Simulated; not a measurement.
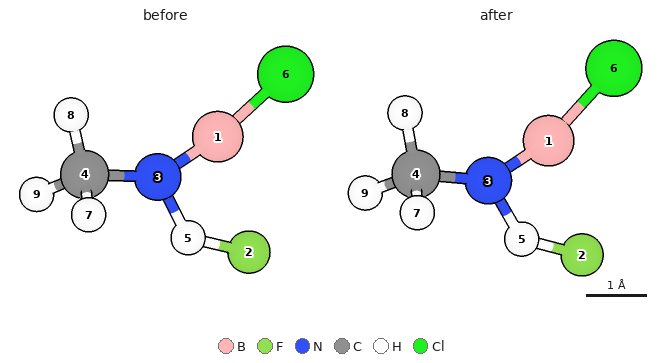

The structure of CH₄BClFN before (left) and after (right) a constrained relaxation, at one scale.

The picture is a ball-and-stick view, seen at a tilt.

The reaction that was planned forms F2–H5 and breaks B1–F2, N3–H5 (atoms numbered from 1 in input order).

Theory: RKS PBE0-D4/def2-SVP. Set-up: held fixed: the distance between atoms 2 (F) and 5 (H), the distance between atoms 1 (B) and 2 (F), the distance between atoms 3 (N) and 5 (H), counting from 1; force threshold 0.04 eV/Å; at most 150 steps.

Question: Summarise the run.

Answer: Cl6 moves most after the best rigid fit: 0.12 Å. Largest moves by element: Cl 0.12 Å, F 0.07 Å, B 0.07 Å, H 0.06 Å, N 0.06 Å, C 0.01 Å. Near-neighbour distances that change, for instance: B1–Cl6 1.624 → 1.692 Å, C4–H7 1.092 → 1.102 Å. Bond angles that change, for instance: N3–B1–Cl6 170.7° → 164.6°, C4–N3–H5 125.6° → 131.4°, B1–N3–H5 88.1° → 84.7°. Over 4 geometry steps the energy falls by 2.93 kcal/mol. The largest force component left free by the constraints goes from 1.9 to 0.031 eV/Å.

Run time: a run of the PBE0-D4/def2-SVP calculation behind this (9 atoms in its input) took 8.5 s of wall time on 4 threads of Arm Neoverse V1. Command: `dft run in.yaml --threads 4 --pin off --events-out ev --progress --plain --max-ram 9574MiB`. The host was shared with other jobs. The program was a development build.
